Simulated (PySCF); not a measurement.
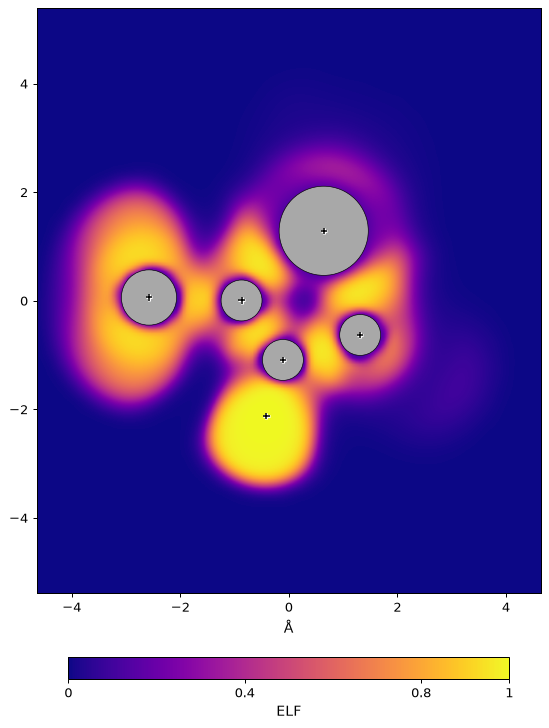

The electron localisation function on a plane through atoms (crosses mark nuclei in the plane; grey discs cover the cores).

Level of theory: wB97X-D/def2-SVPD, SCF density, gas phase in PySCF.

Candidates:
A. BCl4GeH (SMILES Cl[B](Cl)[GeH]([Cl])[Cl])
B. C4H6Cl2Ge
C. C4H5BF2 (SMILES FBC1=CC[C@H]1F)

> Which system is this?

Candidate B: C4H6Cl2Ge on the plane of atoms Ge2, C3 and Cl4, which holds Ge, C, Cl and H. C–C (1.34 Å): the ELF peaks at about 0.90 between the atoms: a short, multiple covalent bond. C–Cl (1.71 Å): the ELF peaks at about 0.90 between the atoms: localised, covalent bonding.

Time and hardware: 3 timed runs behind this (TDDFT wB97X-D/def2-SVPD; inputs of 7 to 13 atoms) took 57 s to 1.9 min of wall time each, on one thread of Arm Neoverse N1. The hosts were shared, so the times are rough.
